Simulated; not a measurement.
# MgScC2N2: one candidate of a structure search

The task: take a trial cell of MgScC2N2 to zero force and stress.

Program: an electronic-structure code. Level of theory: DFT PBE, scalar-relativistic, plane waves, PAW. These are calculated values, not measurements.

## 1. The starting structure

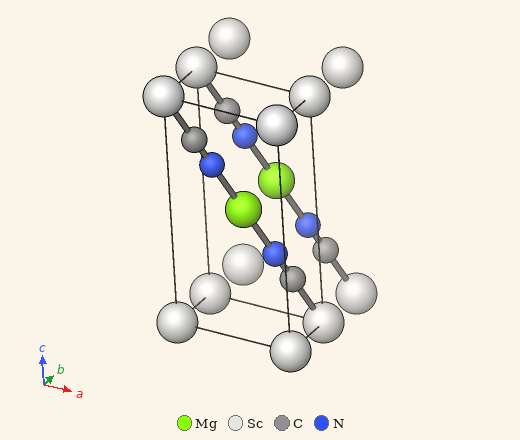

The starting structure, seen slightly off an axis (magnesium green, scandium white, carbon grey, nitrogen blue). 1×2×1 cells are drawn. Atoms on the faces are drawn again on the opposite ones.

Coordinates:

```
Mg Sc C N
1.0
     4.05131    0.00000    0.00000
    -1.02909    4.28650    0.00000
    -0.57917   -2.03962    7.61415
Mg Sc C N
1 1 2 2
Direct
  0.50000 0.50000 0.50000
  0.00000 0.00000 0.00000
  0.80805 0.80805 0.19195
  0.19195 0.19195 0.80805
  0.69698 0.69698 0.30302
  0.30302 0.30302 0.69698
```

The cell is invented: packed cyanide-bridged chains (P-1, No. 2). Its size is a rough estimate.

## 2. Probe: one point on a coarse mesh

Input file input.yaml:

```yaml
crystal:
  lattice:
    - [4.05130653, 0.0, 0.0]
    - [-1.02908684, 4.28649761, 0.0]
    - [-0.57917404, -2.03962354, 7.61415198]
  atoms:
    - { symbol: Mg, position: [0.5, 0.5, 0.5] }
    - { symbol: Sc, position: [0.0, 0.0, 0.0] }
    - { symbol: C, position: [0.80805012, 0.80805012, 0.19194988] }
    - { symbol: C, position: [0.19194988, 0.19194988, 0.80805012] }
    - { symbol: "N", position: [0.6969812, 0.6969812, 0.3030188] }
    - { symbol: "N", position: [0.3030188, 0.3030188, 0.6969812] }
basis:
  ecutwfc: 420
kpoints:
  mp_grid: { grid: [4, 4, 2] }
hamiltonian:
  xc: pbe
scf:
  occupations: { method: gaussian, width: 0.1 }
  lower_state_search: "off"
output:
  forces: true
  stress: true
  eigenvalues: true
```

Started as:

```
dft run input.yaml --threads 1 --pin off --max-ram 2560MiB --backend cpu --events-out ev --progress --plain --runs-dir out
```

The log of the run (excerpt; [...] marks lines left out):

```text
[...]
SCF converged after 9 iterations
Free energy (F): -5325.786816 eV
[...]
E sigma→0 (E₀):  -5325.768982 eV
Entropy (-TS):   -0.035669 eV (-5.945 meV/atom)
Fermi energy:    3.988351 eV
[...]
--- Forces (eV/Å), atoms counted from 1 ---
  atom   1  Mg     0.00000000     0.00000000     0.00000000
  atom   2  Sc     0.00000000     0.00000000     0.00000000
  atom   3  C     -0.03510486     0.23348995    -0.04348660
  atom   4  C      0.03510486    -0.23348995     0.04348660
  atom   5  N     -1.30087139    -2.51403901     2.86590216
  atom   6  N      1.30087139     2.51403901    -2.86590216
[...]
--- Stress (GPa, compression-positive) ---
       -1.694305       4.293912      -4.682630
        4.293911       6.516279     -10.340555
       -4.682630     -10.340556       7.818321
  P = ⅓ Tr σ = 4.2134 GPa (42.134 kbar)
--- Band table (eV; the first three rows and the last of 20) ---
  k-point 0: bands = ["-73.8288", "-45.9072", "-40.6592", "-40.6270", "-40.4654", "-24.8184", "-24.6824", "-24.3822", "-15.2994", "-15.2355", "-4.9330", "-4.1809", "-2.7345", "-1.8458", "-1.3524", "-1.2868", "-1.1720", "-0.6338", "3.1306", "3.6897", "3.9330", "4.3757", "4.7839", "5.3004", [...]
[...]
```

It took 2 s on 1 thread of AMD EPYC 9R45 (Zen 5), shared host; peak memory 0.43 GiB.

The probe gives pressure 4.2 GPa, largest force 4.03 eV/Å, gap on this mesh none (metal). A cheap, loose relaxation comes first.

## 3. Spin check on a coarse mesh

Input file input.yaml:

```yaml
crystal:
  lattice:
    - [4.05130653, 0.0, 0.0]
    - [-1.02908684, 4.28649761, 0.0]
    - [-0.57917404, -2.03962354, 7.61415198]
  atoms:
    - { symbol: Mg, position: [0.5, 0.5, 0.5] }
    - { symbol: Sc, position: [0.0, 0.0, 0.0] }
    - { symbol: C, position: [0.80805012, 0.80805012, 0.19194988], spin: 1.0 }
    - { symbol: C, position: [0.19194988, 0.19194988, 0.80805012], spin: 1.0 }
    - { symbol: "N", position: [0.6969812, 0.6969812, 0.3030188], spin: 1.0 }
    - { symbol: "N", position: [0.3030188, 0.3030188, 0.6969812], spin: 1.0 }
basis:
  ecutwfc: 420
kpoints:
  mp_grid: { grid: [4, 4, 2] }
hamiltonian:
  xc: pbe
scf:
  occupations: { method: gaussian, width: 0.1 }
  lower_state_search: "off"
output:
  forces: true
  stress: true
  eigenvalues: true
  populations: true
magnetization:
  spin_polarized: true
```

Started as:

```
dft run input.yaml --threads 1 --pin off --max-ram 2560MiB --backend cpu --events-out ev --progress --plain --runs-dir out
```

The log of the run (excerpt; [...] marks lines left out):

```text
[...]
SCF converged after 20 iterations
Magnetization: 1.6682 μB (20.3341 up, 18.6659 down)
Absolute magnetization: 1.6801 μB (∫|ρ↑−ρ↓|, with the PAW one-centre terms)
Spin contamination: 0.0102 ħ² per cell (⟨S²⟩ above its minimum at these occupations)
[...]
       -4.733430     -10.355101       7.908504
  P = ⅓ Tr σ = 4.3835 GPa (43.835 kbar)
--- Band table (eV; the first three rows and the last of 40) ---
[...]
--- Löwdin populations: 6 sites ---
  site symbol       q [e]    m [muB]
     0     Mg      8.6542     0.1146
     1     Sc     10.3932     0.9545
     2      C      4.2393     0.0755
     3      C      4.2393     0.0755
     4      N      5.5201     0.1657
     5      N      5.5201     0.1657
  spilling = 0.011121 (of n_electrons = 39.000000)
```

It took 7.6 s on 1 thread of AMD EPYC 9R45 (Zen 5), shared host; peak memory 0.5 GiB.

Site by site:

| atom | moment in the atom's sphere (μB) | Löwdin electrons |
| --- | --- | --- |
| Mg1 | 0.02 | 8.65 |
| Sc2 | 0.33 | 10.39 |
| C3 | 0.01 | 4.24 |
| C4 | 0.01 | 4.24 |
| N5 | 0.06 | 5.52 |
| N6 | 0.06 | 5.52 |

The Löwdin counts miss 0.43 of the 39 electrons, which the atomic orbitals do not span, so they are no charges.

The same cell is solved with trial moments on C and N. The largest site moment that stays is 0.33 μB and the cell's total 1.67 μB. The workflow keeps spin only above 0.25 μB on a site, so spin is kept from here on.

(Part 1 of 3 ends here.)
